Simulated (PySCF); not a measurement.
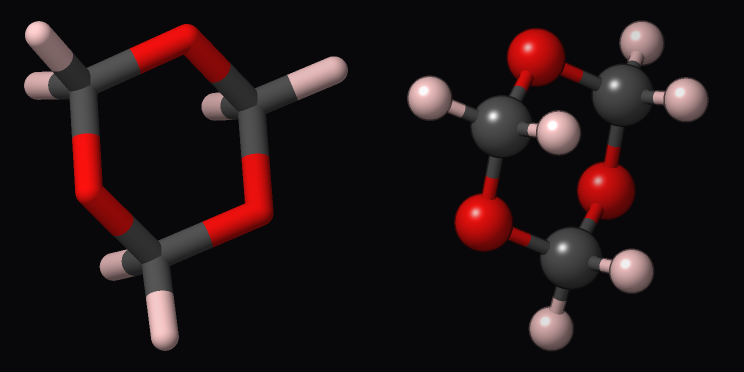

Both panels show the same species. Colours: carbon dark grey, oxygen red, hydrogen pink.

The geometry was computed by an optimisation with GFN2-xTB. No frequency run is at hand to confirm it as a minimum.

**Give the formula.**

C₃H₆O₃, 12 atoms: 3 carbon, 6 hydrogen and 3 oxygen.

**Write the SMILES.**

C1OCOCO1

**Does it have rings?**

Independent rings (smallest set): 1 of 6 members.

**How many atoms are distinct by symmetry?**

4: 3 C, 3 O, 3 H, 3 H.

More results for the same structure follow; atom numbers are the same in all pictures, views and colours differ.

**Shape**

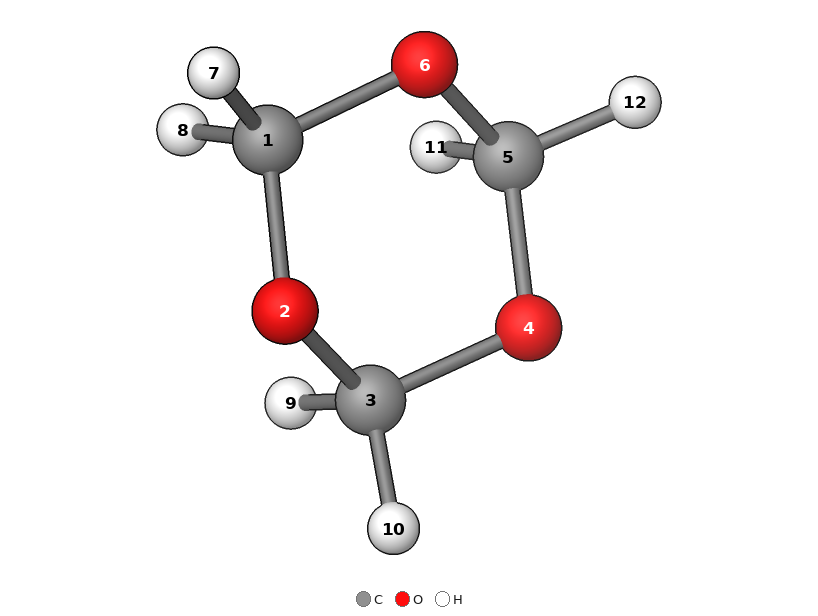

Atoms carry their numbers in the input. No frequency run is at hand to confirm it as a minimum.

**How are the neighbours of atom 2 arranged?**

O2 has 2 neighbours (C1 at 1.40, C3 at 1.40 Å); the arrangement is bent.

**Describe the coordination of atom 1.**

C1 has 4 neighbours (O2 at 1.40, O6 at 1.40, H7 at 1.09, H8 at 1.11 Å); the arrangement is tetrahedral.

**What is the dihedral angle O6–C1–O2–C3?**

56° in size, that is gauche.

**Polarisability**

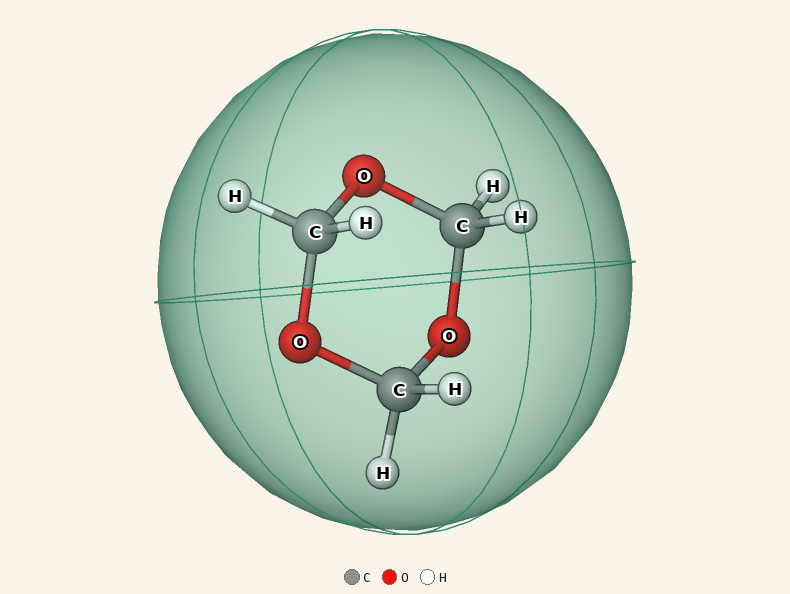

The ellipsoid shows the static dipole polarisability: its half-axes are proportional to the principal values. No frequency run is at hand to confirm it as a minimum. Method: CAM-B3LYP/def2-SVPD (PySCF 2.14.0).

**How large and how anisotropic is the polarisability?**

Principal values 43.0, 49.3, 49.3 bohr³; mean 47.2 bohr³ (6.99 Å³); anisotropy 6.3 bohr³, so the longest axis is 1.15 times the shortest.

**Core levels**

No frequency run is at hand to confirm it as a minimum. Method: delta-SCF UKS SCAN, pcX-2 on the ionised atom, pcseg-1 elsewhere, spin-free X2C (PySCF 2.14.0).

Give the core-electron binding energies (to vacuum) of C1 1s, O2 1s.

```tsv
atom	level	binding energy (eV)
C1	1s	294.0
O2	1s	539.0
```

**Excitation**

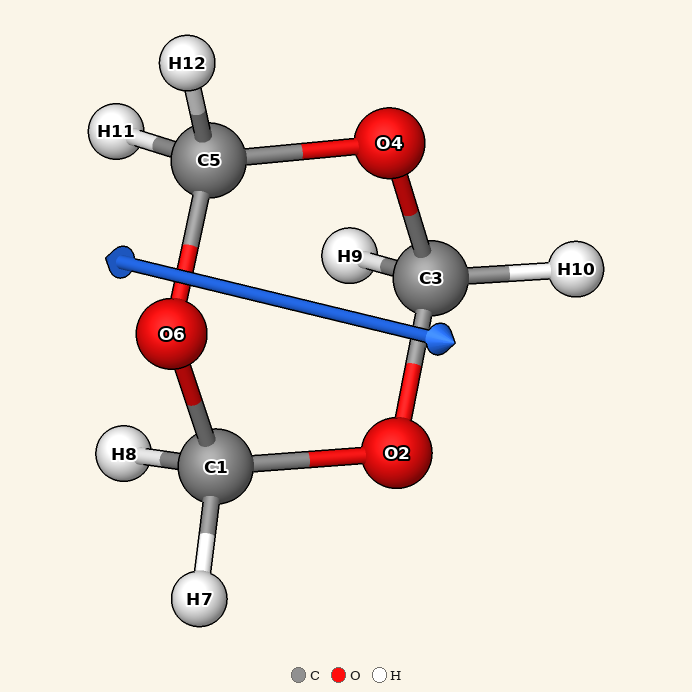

The double arrow shows the direction of the transition dipole to excited singlet state 4 (its length means nothing). No frequency run is at hand to confirm it as a minimum. Level of theory: TDDFT CAM-B3LYP/def2-SVPD, vertical, gas phase, core orbitals frozen in the response (PySCF 2.14.0).

**Where does the transition lie, and how strong is it?**

8.70 eV (143 nm), oscillator strength 0.16, mainly HOMO → LUMO+3 (weight 0.93); transition dipole 2.24 D.

Timing: of two timed runs behind this (inputs of 12 atoms), the shorter took 18 s of wall time and the longer 25 s, on one thread (processor not recorded). Of these: TDDFT CAM-B3LYP/def2-SVPD, 25 s.
